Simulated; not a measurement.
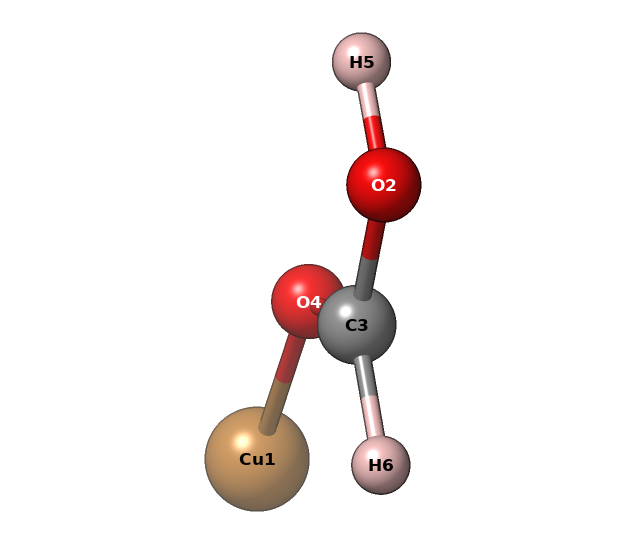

O4 lies behind C3. The molecule seen a little off the C3–O4 bond, C3 in front. Atoms fade into the background with distance from the viewer. The species has charge +1 and is a spin singlet. The computed structure is the end point of a PBE-D4/def2-SVP optimisation. No frequency run is at hand to confirm it as a minimum. Other spin states may lie lower.

What is the torsion angle O2–C3–O4–Cu1? The sign is positive where the front bond must turn clockwise to cover the back bond.

Answer. 180°, antiperiplanar (anti).

Cost: the run behind this (6 atoms in its input) took 7 s on 4 threads (processor not recorded). The program was a development build.
